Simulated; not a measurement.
# Electron bands of MoGe₂N₄ monolayer

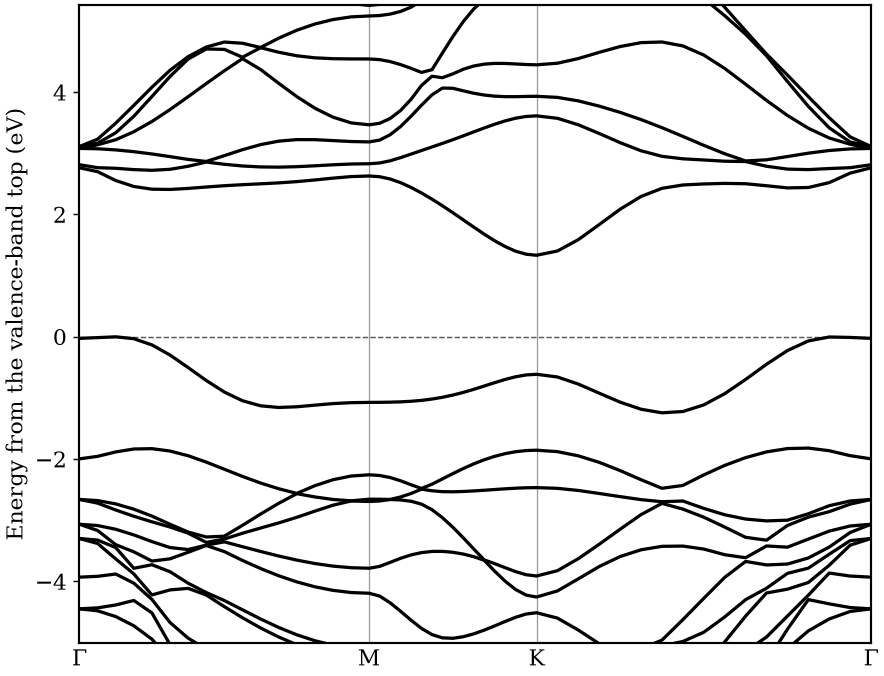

MoGe₂N₄ monolayer; a = 2.985 Å in the plane. These bands were computed with r²SCAN (a plane-wave cutoff of 500 eV and 18 × 18 × 1 k-points). Zero is the top of the valence band.

On the lines shown, the highest filled state is between Γ and M (about 12 % of the way from Γ), the lowest empty one at K. The gap between them is 1.33 eV and indirect; the smallest vertical gap is 1.95 eV, at K. Another maximum, between Γ and K (about 12 % of the way from Γ), lies only 3 meV lower. The uppermost valence band stands alone and spans 1.2 eV. Spin–orbit coupling isn't included.

The run (SCF, bands and DOS, r2SCAN-D4, Ge2MoN4, 7 atoms, k-mesh 18×18×1, cutoff 500 eV) took 16 s on 8 threads of Intel Xeon Platinum 8581C at 2.30GHz (Emerald Rapids), shared host.
